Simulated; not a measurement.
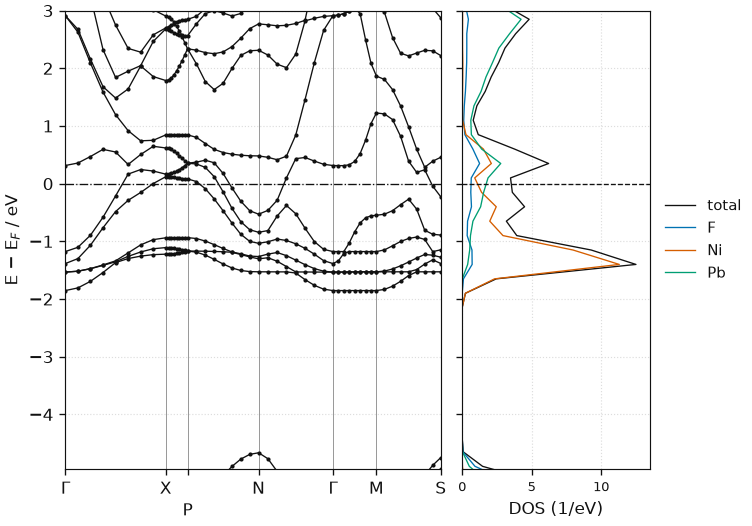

Band structure and density of states. Energies are counted from the Fermi level. The path runs straight from each named point to the next. The partial curves are projected on Löwdin-orthogonalised atomic shells.

**Which Bravais lattice do the labels of the path belong to?**

A body-centred tetragonal lattice: the path Γ–X–P–N–Γ–M–S runs through the special points of its Brillouin zone.

Structure: NiPb2F4, space group I4/mmm (No. 139), 7 atoms in the cell.

DFT with PBEsol, PAW plane waves, no spin polarisation, 9×9×6 k mesh, 420 eV cutoff.

**Does this material conduct, going by its bands?**

A metal: 3 bands cross the Fermi level along this path.

The run has no spin polarisation, so a magnetic state may lie lower. The structure was built from a prototype or by substitution, so it need not be a known phase. The atoms aren't at rest in this cell (largest force 0.7 eV/Å), so the relaxed material can differ. The cell is at 14 GPa in this functional. Spin-orbit coupling is left out, which matters for Pb.

Time and hardware: the run behind this (7 atoms in its input) took 84 s of wall time on one thread (processor not recorded). The program was a development build.
